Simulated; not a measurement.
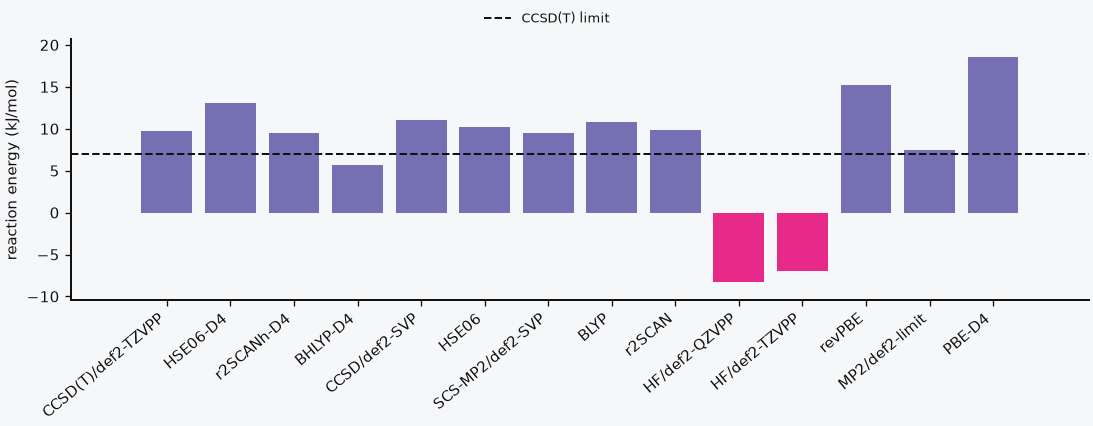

Electronic reaction energy of BSi₂NH₅Cl (BN1[SiH2][SiH]1Cl) + BH₃O (BO) → B₂H₄O (BOB) + Si₂NH₄Cl (Cl[SiH]1N[SiH2]1) (SMILES in brackets) at several levels (functionals in def2-TZVPP unless a basis is named), isolated molecules at PBE0-D4 triple-zeta geometries, minima by their frequencies, no zero-point or thermal terms. The line is frozen-core CCSD(T) at the basis limit (MP2 extrapolated from triple and quadruple zeta, plus CCSD(T) less MP2 in a smaller set). No dispersion term is added to HSE06, BLYP, r2SCAN and revPBE. The distance of CCSD(T)/def2-TZVPP, CCSD/def2-SVP and SCS-MP2/def2-SVP to the limit includes basis error.

> Which level comes closest to the line (CCSD(T) limit), and which misses most?

Closest MP2/def2-limit (7.5 kJ/mol), against 7.0 kJ/mol; farthest HF/def2-QZVPP (−8.2 kJ/mol).

> Give the values.

```
             level  kJ/mol  less CCSD(T) limit
CCSD(T)/def2-TZVPP     9.7                 2.7
          HSE06-D4    13.1                 6.1
        r2SCANh-D4     9.5                 2.5
          BHLYP-D4     5.7                −1.3
     CCSD/def2-SVP    11.1                 4.0
             HSE06    10.3                 3.2
  SCS-MP2/def2-SVP     9.5                 2.5
              BLYP    10.9                 3.8
            r2SCAN     9.9                 2.8
     HF/def2-QZVPP    −8.2               −15.3
     HF/def2-TZVPP    −6.9               −14.0
            revPBE    15.2                 8.1
    MP2/def2-limit     7.5                 0.5
            PBE-D4    18.5                11.5
     CCSD(T) limit     7.0                 0.0
```
